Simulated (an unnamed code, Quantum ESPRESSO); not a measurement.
# Band edges of honeycomb MgO, 1 layer under strain, part 2 of 2

Wanted: deformation of the bands of honeycomb MgO, 1 layer, driven from Python.

Quantum ESPRESSO 7.5; plane-wave DFT, PBE, GBRV ultrasoft pseudopotentials; geometry by the unnamed code with PAW datasets.

So far. Step 2 (Geometry from the unnamed code): Little changed from the start: no atom moved by 0.005 Å and no cell edge by 0.1 %.

**3. Running the series**

Under ESM bc1 levels count from the vacuum, or from the mean of the two vacuum levels where the sheet has a dipole, so band edges at unlike strains can be compared.

Level of this step: plane-wave DFT, PBE, GBRV ultrasoft pseudopotentials (Quantum ESPRESSO 7.5).

File run.py:

```python
import json
import numpy as np
from ase import Atoms
from ase.calculators.espresso import Espresso, EspressoProfile

profile = EspressoProfile(command='mpirun -n 2 pw.x -nk 2', pseudo_dir='../pseudo')
pseudopotentials = {'Mg': 'mg_pbe_v1.4.uspp.F.UPF', 'O': 'o_pbe_v1.2.uspp.F.UPF'}
system = {'ecutwfc': 40, 'ecutrho': 200, 'occupations': 'smearing', 'smearing': 'fd', 'degauss': 0.002}


def calculator(name, kpts, **extra):
    data = dict(control=dict(tprnfor=True, verbosity='high', disk_io='none'),
                system=system | extra,
                electrons=dict(conv_thr=1e-09, mixing_beta=0.4, mixing_mode='plain',
                               electron_maxstep=100))
    return Espresso(profile=profile, directory=name, pseudopotentials=pseudopotentials, kpts=kpts, input_data=data)


def centre(atoms):
    z = atoms.positions[:, 2]
    atoms.positions[:, 2] -= (z.max() + z.min()) / 2  # ESM wants the slab about z = 0
    return atoms

sheet = Atoms(
    ['O', 'Mg'],
    scaled_positions=[
        [0.6666666667, 0.3333333333, 0.5000000000],
        [0.3333333333, 0.6666666667, 0.5000000000]],
    cell=[
        [3.300000000007, 0.000000000000, 0.000000000000],
        [-1.650000000003, 2.857883832494, 0.000000000000],
        [0.000000000000, 0.000000000000, 15.000000000000]],
    pbc=True)

rows = []
for strain in [-0.03, -0.015, 0.0, 0.015, 0.03]:
    atoms = sheet.copy()
    atoms.set_cell(sheet.cell.array * [[1 + strain], [1 + strain], [1]], scale_atoms=True)
    atoms = centre(atoms)
    atoms.calc = calculator(f's{strain:+.3f}', (12, 12, 1), assume_isolated='esm', esm_bc='bc1', nbnd=12)
    energy = atoms.get_potential_energy()
    levels = np.array([atoms.calc.get_eigenvalues(kpt=i) for i in range(len(atoms.calc.get_ibz_k_points()))])
    top, bottom = levels[:, 7].max(), levels[:, 8].min()
    direct = (levels[:, 8] - levels[:, 7]).min()
    rows.append([strain, energy, top, bottom, direct])
    print(f'strain {strain:+.3f}: E = {energy:.5f} eV, valence top {top:.3f}, conduction bottom {bottom:.3f}, '
          f'gap {bottom - top:.3f}, least direct gap {direct:.3f} eV')

x, energy, top, bottom, direct = np.array(rows).T
area = np.linalg.norm(np.cross(*sheet.cell[:2]))
stiffness = np.polyfit(x, energy, 2)[0] / area * 16.0218  # C11 + C12, heights clamped
print(f'valence and conduction edges move by {np.polyfit(x, top, 1)[0]:.2f} and {np.polyfit(x, bottom, 1)[0]:.2f} eV per unit biaxial strain')
print(f'C11 + C12 with clamped heights: {stiffness:.1f} N/m')
json.dump(dict(rows=rows, stiffness=stiffness), open('result.json', 'w'))
```

Launch:

```bash
$ OMP_NUM_THREADS=1 python run.py
```

The program printed:

```text
strain -0.030: E = -2146.98411 eV, valence top -5.624, conduction bottom -2.015, gap 3.610, least direct gap 3.857 eV
strain -0.015: E = -2147.04180 eV, valence top -5.586, conduction bottom -2.084, gap 3.501, least direct gap 3.789 eV
strain +0.000: E = -2147.06122 eV, valence top -5.546, conduction bottom -2.159, gap 3.387, least direct gap 3.713 eV
strain +0.015: E = -2147.04704 eV, valence top -5.507, conduction bottom -2.239, gap 3.269, least direct gap 3.627 eV
strain +0.030: E = -2147.00358 eV, valence top -5.468, conduction bottom -2.321, gap 3.146, least direct gap 3.535 eV
valence and conduction edges move by 2.61 and -5.12 eV per unit biaxial strain
C11 + C12 with clamped heights: 127.2 N/m
```

The input that ASE wrote for the first run, and its log:

```
&CONTROL
   verbosity        = 'high'
   tprnfor          = .true.
   disk_io          = 'none'
   pseudo_dir       = '../pseudo'
/
&SYSTEM
   nbnd             = 12
   ecutwfc          = 40
   ecutrho          = 200
   occupations      = 'smearing'
   degauss          = 0.002
   smearing         = 'fd'
   assume_isolated  = 'esm'
   esm_bc           = 'bc1'
   ntyp             = 2
   nat              = 2
   ibrav            = 0
/
&ELECTRONS
   electron_maxstep = 100
   conv_thr         = 1e-09
   mixing_mode      = 'plain'
   mixing_beta      = 0.4
/
&IONS
/
&CELL
/
&FCP
/
&RISM
/
ATOMIC_SPECIES
O 15.999 o_pbe_v1.2.uspp.F.UPF
Mg 24.305 mg_pbe_v1.4.uspp.F.UPF

K_POINTS automatic
12 12 1  0 0 0

CELL_PARAMETERS angstrom
3.20100000000679 0.00000000000000 0.00000000000000
-1.60050000000291 2.77214731751918 0.00000000000000
0.00000000000000 0.00000000000000 15.00000000000000

ATOMIC_POSITIONS angstrom
O 1.6005000002 0.9240491057 0.0000000000  
Mg -0.0000000002 1.8480982118 0.0000000000
```

```text
Program PWSCF v.7.5 starts
[citation notice left out]

     Parallel version (MPI & OpenMP), running on       2 processor cores
     Number of MPI processes:                 2
     Threads/MPI process:                     1

     MPI processes distributed on     1 nodes
[... 1 line left out ...]

Warning: card &CELL ignored
Warning: card &FCP ignored
Warning: card &RISM ignored

     Current dimensions of program PWSCF are:
     Max number of different atomic species (ntypx) = 10
     Max number of k-points (npk) =  40000
     Max angular momentum in pseudopotentials (lmaxx) =  4
     Message from routine setup:
     using ibrav=0 with symmetry is DISCOURAGED, use correct ibrav instead

     K-points division:     npool     =       2
     Subspace diagonalization in iterative solution of the eigenvalue problem:
     a serial algorithm will be used

     G-vector sticks info
     --------------------
     sticks:   dense  smooth     PW     G-vecs:    dense   smooth      PW
     Sum         511     409    121                42949    30619    5259

     Using Slab Decomposition

     bravais-lattice index     =            0
     lattice parameter (alat)  =       6.0490  a.u.
     unit-cell volume          =     898.2347 (a.u.)^3
     number of atoms/cell      =            2
     number of atomic types    =            2
     number of electrons       =        16.00
     number of Kohn-Sham states=           12
     kinetic-energy cutoff     =      40.0000  Ry
     charge density cutoff     =     200.0000  Ry
     scf convergence threshold =      1.0E-09
     mixing beta               =       0.4000
     number of iterations used =            8  plain     mixing
     Exchange-correlation=  SLA  PW   PBX  PBC
                           (   1   4   3   4   0   0   0)

     Effective Screening Medium Method
     =================================
     Boundary Conditions: Vacuum-Slab-Vacuum
     total charge in unit cell        =   0.0000
     grid points for fit at edges     =        4

[... 10 lines left out ...]
     PseudoPot. # 1 for O  read from file:
     ../pseudo/o_pbe_v1.2.uspp.F.UPF
     Pseudo is Ultrasoft + core correction, Zval =  6.0
     Generated by new atomic code, or converted to UPF format
     Using radial grid of  737 points,  5 beta functions with:
                l(1) =   0
                l(2) =   0
                l(3) =   1
                l(4) =   1
                l(5) =   2
     Q(r) pseudized with  8 coefficients,  rinner =    0.900   0.900   0.900
                                                       0.900   0.900

     PseudoPot. # 2 for Mg read from file:
     ../pseudo/mg_pbe_v1.4.uspp.F.UPF
     Pseudo is Ultrasoft, Zval = 10.0
     Generated by new atomic code, or converted to UPF format
     Using radial grid of  821 points,  7 beta functions with:
                l(1) =   0
                l(2) =   0
                l(3) =   0
[... 474 lines left out ...]

     negative rho (up, down):  1.715E-04 0.000E+00

[... 1 line left out ...]

     total energy              =    -157.80043529 Ry
     estimated scf accuracy    <          7.0E-09 Ry

     iteration # 17     ecut=    40.00 Ry     beta= 0.40
[... 1 line left out ...]

[... 1 line left out ...]
------------------
[... 1 line left out ...]

     negative rho (up, down):  1.715E-04 0.000E+00

[... 1 line left out ...]

     End of self-consistent calculation

          k = 0.0000 0.0000 0.0000 (  3789 PWs)   bands (ev):

   -77.1511 -44.0581 -43.8771 -43.8771 -21.0196  -6.6623  -5.8712  -5.8712
    -2.0146  -0.4758  -0.1692   1.5885

     occupation numbers
     1.0000   1.0000   1.0000   1.0000   1.0000   1.0000   1.0000   1.0000
     0.0000   0.0000   0.0000   0.0000

[... 108 lines left out ...]

     the Fermi energy is    -2.8095 ev

!    total energy              =    -157.80043529 Ry
     estimated scf accuracy    <          9.5E-10 Ry
     smearing contrib. (-TS)   =      -0.00000000 Ry
     internal energy E=F+TS    =    -157.80043529 Ry

     The total energy is F=E-TS. E is the sum of the following terms:
     one-electron contribution =     -10.92699751 Ry
     hartree contribution      =       2.88747233 Ry
     xc contribution           =     -24.43603406 Ry
     ewald contribution        =    -125.32487605 Ry

     convergence has been achieved in  17 iterations

     negative rho (up, down):  1.715E-04 0.000E+00

     Forces acting on atoms (cartesian axes, Ry/au):

     atom    1 type  1   force =     0.00000000    0.00000000    0.00000000
     atom    2 type  2   force =     0.00000000    0.00000000    0.00000000
     The non-local contrib.  to forces
     atom    1 type  1   force =     0.00000000    0.00000000    0.00000000
     atom    2 type  2   force =     0.00000000   -0.00000000    0.00000000
     The ionic contribution  to forces
     atom    1 type  1   force =    -0.00000000    0.00000000    0.00000000
     atom    2 type  2   force =     0.00000000   -0.00000000    0.00000000
     The local contribution  to forces
     atom    1 type  1   force =    -0.00000001    0.00000001   -0.00000160
     atom    2 type  2   force =     0.00000008   -0.00000005   -0.00000266
     The core correction contribution to forces
     atom    1 type  1   force =    -0.00000000    0.00000000   -0.00000000
     atom    2 type  2   force =     0.00000000    0.00000000    0.00000000
     The Hubbard contrib.    to forces
     atom    1 type  1   force =     0.00000000    0.00000000    0.00000000
     atom    2 type  2   force =     0.00000000    0.00000000    0.00000000
     The SCF correction term to forces
     atom    1 type  1   force =     0.00000000   -0.00000000   -0.00000000
     atom    2 type  2   force =    -0.00000000    0.00000000   -0.00000000

     Total force =     0.000000     Total SCF correction =     0.000000
     Message from routine punch:
     Nothing written, as per user request (disk_io='none')

[... 1 line left out ...]

[... 1 line left out ...]

[... 1 line left out ...]

[... 3 lines left out ...]

[... 1 line left out ...]

[... 2 lines left out ...]

[... 1 line left out ...]

[... 1 line left out ...]

=------------------------------------------------------------------------------=
   JOB DONE.
=------------------------------------------------------------------------------=
```

Numbers from this step:

```
biaxial stiffness : 127.2 N/m
```

Band edge from the vacuum level against biaxial strain:

```csv
biaxial strain (%),valence top (eV),conduction bottom (eV)
-3.00,-5.62,-2.01
-1.50,-5.59,-2.08
0.00,-5.55,-2.16
1.50,-5.51,-2.24
3.00,-5.47,-2.32
```

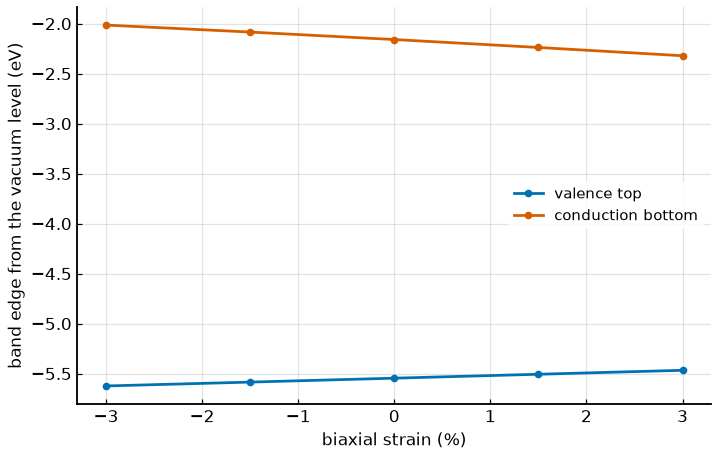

Band edge from the vacuum level against biaxial strain.

Table of gap by biaxial strain:

```csv
biaxial strain (%),on the mesh (eV),least direct (eV)
-3.00,3.61,3.86
-1.50,3.50,3.79
0.00,3.39,3.71
1.50,3.27,3.63
3.00,3.15,3.54
```

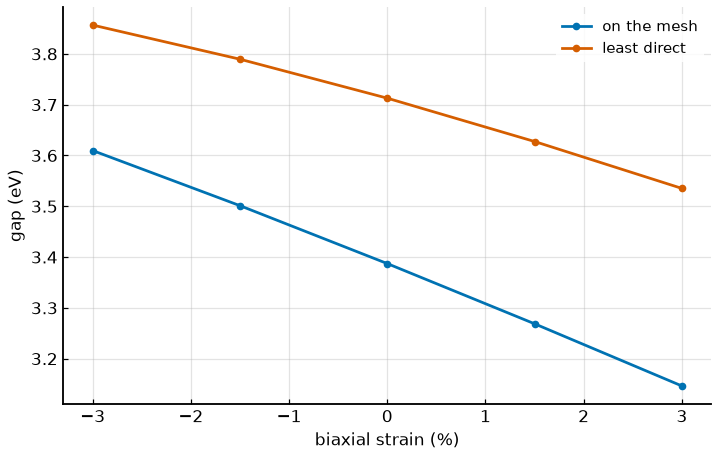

Gap, plotted against biaxial strain.

Energy over the lowest against biaxial strain:

```csv
biaxial strain (%),energy over the lowest (meV)
-3.00,77.1
-1.50,19.4
0.00,0
1.50,14.2
3.00,57.6
```

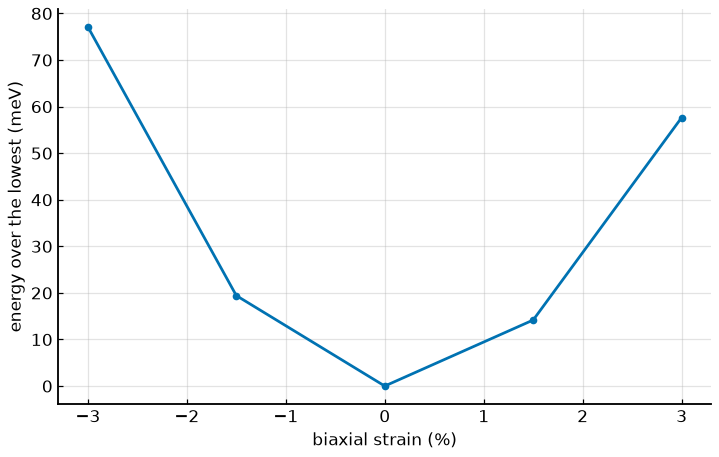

Energy over the lowest, plotted against biaxial strain.

**4. The script: PBE, SG15 norm-conserving**

Level of this step: plane-wave DFT, PBE, SG15 norm-conserving pseudopotentials (Quantum ESPRESSO 7.5).

run.py is the input of step 3 with these lines changed:

```diff
@@ -6,4 +6,4 @@
 profile = EspressoProfile(command='mpirun -n 2 pw.x -nk 2', pseudo_dir='../pseudo')
-pseudopotentials = {'Mg': 'mg_pbe_v1.4.uspp.F.UPF', 'O': 'o_pbe_v1.2.uspp.F.UPF'}
-system = {'ecutwfc': 40, 'ecutrho': 200, 'occupations': 'smearing', 'smearing': 'fd', 'degauss': 0.002}
+pseudopotentials = {'Mg': 'Mg_ONCV_PBE-1.2.upf', 'O': 'O_ONCV_PBE-1.2.upf'}
+system = {'ecutwfc': 60, 'ecutrho': 240, 'occupations': 'smearing', 'smearing': 'fd', 'degauss': 0.002}
```

Launch:

```bash
$ OMP_NUM_THREADS=1 python run.py
```

The program printed:

```text
strain -0.030: E = -1915.10324 eV, valence top -5.636, conduction bottom -2.030, gap 3.606, least direct gap 3.849 eV
strain -0.015: E = -1915.16567 eV, valence top -5.597, conduction bottom -2.103, gap 3.493, least direct gap 3.780 eV
strain +0.000: E = -1915.18771 eV, valence top -5.559, conduction bottom -2.181, gap 3.378, least direct gap 3.708 eV
strain +0.015: E = -1915.17404 eV, valence top -5.520, conduction bottom -2.262, gap 3.257, least direct gap 3.618 eV
strain +0.030: E = -1915.13067 eV, valence top -5.482, conduction bottom -2.347, gap 3.134, least direct gap 3.521 eV
valence and conduction edges move by 2.57 and -5.29 eV per unit biaxial strain
C11 + C12 with clamped heights: 133.4 N/m
```

Read from the output:

```
biaxial stiffness : 133.4 N/m
```

Band edge from the vacuum level against biaxial strain:

```csv
biaxial strain (%),valence top (eV),conduction bottom (eV)
-3.00,-5.64,-2.03
-1.50,-5.60,-2.10
0.00,-5.56,-2.18
1.50,-5.52,-2.26
3.00,-5.48,-2.35
```

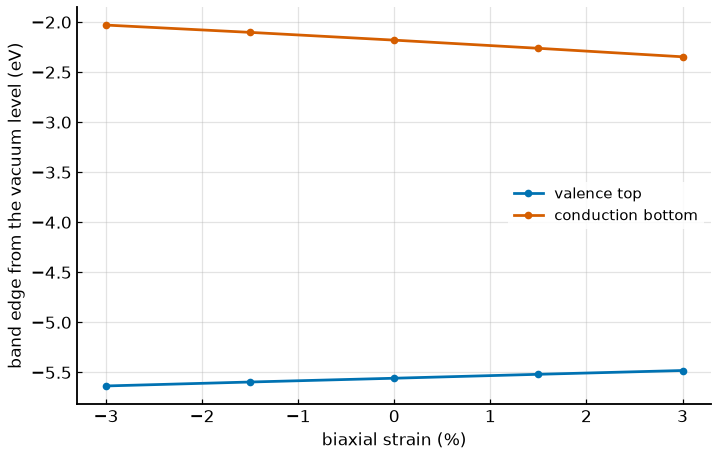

Band edge from the vacuum level, plotted against biaxial strain.

Table of gap by biaxial strain:

```csv
biaxial strain (%),on the mesh (eV),least direct (eV)
-3.00,3.61,3.85
-1.50,3.49,3.78
0.00,3.38,3.71
1.50,3.26,3.62
3.00,3.13,3.52
```

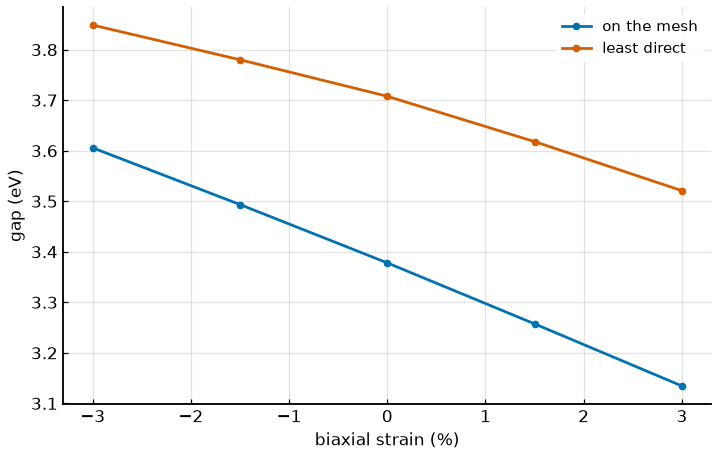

Gap against biaxial strain.

The energy over the lowest by biaxial strain:

```csv
biaxial strain (%),energy over the lowest (meV)
-3.00,84.5
-1.50,22.0
0.00,0
1.50,13.7
3.00,57.0
```

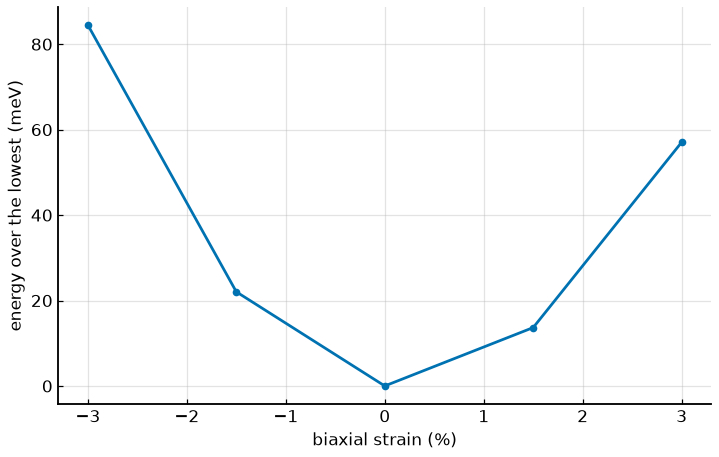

Energy over the lowest against biaxial strain.

**5. Worked from the printed numbers**

Under equal strain ε in the plane, E = A (C11 + C12) ε². From the points at ±1.5 %: d²E/dε² = (19.42 + 14.18 − 2 × 0.00) meV / 0.015² = 149 eV, and 149/(2 × 9.431 Å²) × 16.02 = 127 N/m.

**6. Summary of results**

```json
{"C11 + C12, heights clamped, PBE, GBRV ultrasoft": "127 N/m", "gap on the mesh at zero strain, PBE, GBRV ultrasoft": "3.39 eV", "valence top below the vacuum at zero strain, PBE, GBRV ultrasoft": "5.55 eV", "shift of the valence top per unit biaxial strain, PBE, GBRV ultrasoft": "2.6 eV", "shift of the conduction bottom per unit biaxial strain, PBE, GBRV ultrasoft": "-5.1 eV", "C11 + C12, heights clamped, PBE, SG15 norm-conserving": "133 N/m", "gap on the mesh at zero strain, PBE, SG15 norm-conserving": "3.38 eV", "valence top below the vacuum at zero strain, PBE, SG15 norm-conserving": "5.56 eV", "shift of the valence top per unit biaxial strain, PBE, SG15 norm-conserving": "2.6 eV", "shift of the conduction bottom per unit biaxial strain, PBE, SG15 norm-conserving": "-5.3 eV"}
```

What this shows: The sheet's biaxial stiffness comes to 127 N/m and its gap at zero strain to 3.39 eV (PBE, GBRV ultrasoft). From −3 % to +3 % the gap on the mesh goes from 3.61 to 3.15 eV; it is indirect at every strain. Semilocal gaps are too small.

[Logs are printed without paths, hosts, clocks, repeated set-up lines and the standing remarks that a program may print on its own settings, such as how far it seeks lower states.]

[Hosts, paths, dates, database ids (printed as entryN), source tags and the programs' standing remarks are cut or masked in the printed files.]

[Maps of the electrostatic potential energy from the unnamed code leave out the sawtooth potential of an applied field or a dipole correction, so their vacuum need not be flat; planar profiles and work functions include it.]
